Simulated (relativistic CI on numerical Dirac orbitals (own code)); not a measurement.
Relativistic CI calculation, with input and output: Re⁵⁺

- system: Re⁵⁺.
- method: Dirac-Coulomb-Breit CI, KLI orbitals optimised for each configuration, model QED (radiative potential, 1s self-energy scaled to tabulated hydrogen-like ionisation energies), valence Slater integrals scaled by 0.9, one configuration in a parametric crystal field (relativistic CI on numerical Dirac orbitals, in-house)

Input file:
```
atom Re  Z=75  charge=5  electrons=70
nucleus A=187  rms_radius_fm=5.3698
hamiltonian dirac-coulomb  breit=on  qed=on  c_scale=1
orbitals kli  potential=per-configuration
slater_scale 0.9
correlation none
mixing on
configurations
  [Xe] 4f14 5d2
end
crystal_field Oh 10Dq=89900
```

The program writes its results to a structured record and prints no log; tables and figures of this report are taken from that record.

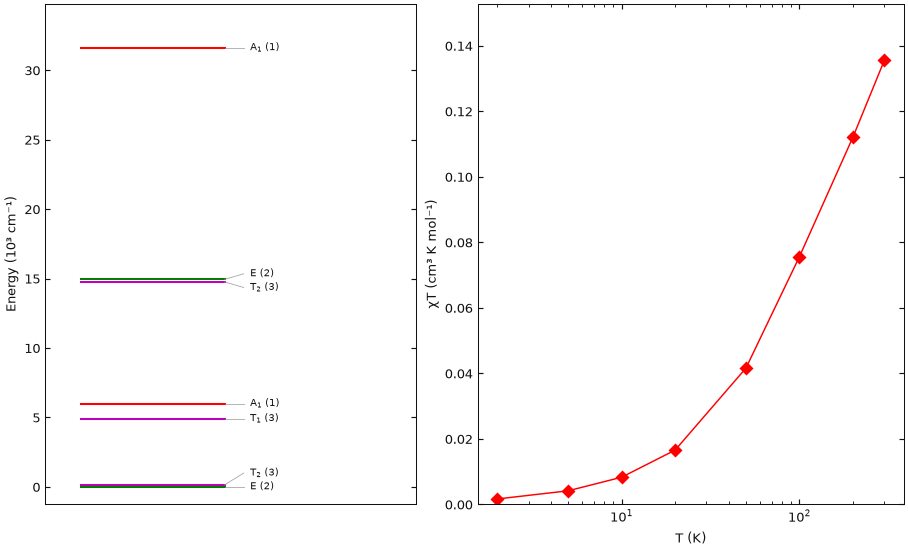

Re⁵⁺ (5d²) in a field of Oh symmetry with 10Dq = 89,900 cm⁻¹. Labels give the double-group representation and, in brackets, the degeneracy; the lowest 7 of 20 levels are drawn. One open-shell configuration in a parametric field without covalency; powder susceptibility by Van Vleck's formula. The ground level is E, a doublet, with total spin S = 0.97 (from expectation values). The next level lies at 147 cm⁻¹ (T₂). The field lowers the ground state by 63,600 cm⁻¹ against the free ion. χT is close to 0 cm³ K mol⁻¹ at 2 K, 0.0416 at 50 K and 0.136 at 300 K, an effective moment of 1.04 μB at room temperature.

Key numbers:

| quantity | value |
| --- | --- |
| outcome | converged |
| levels computed | 20 |
| hardware | 1 CPU thread, shared host |
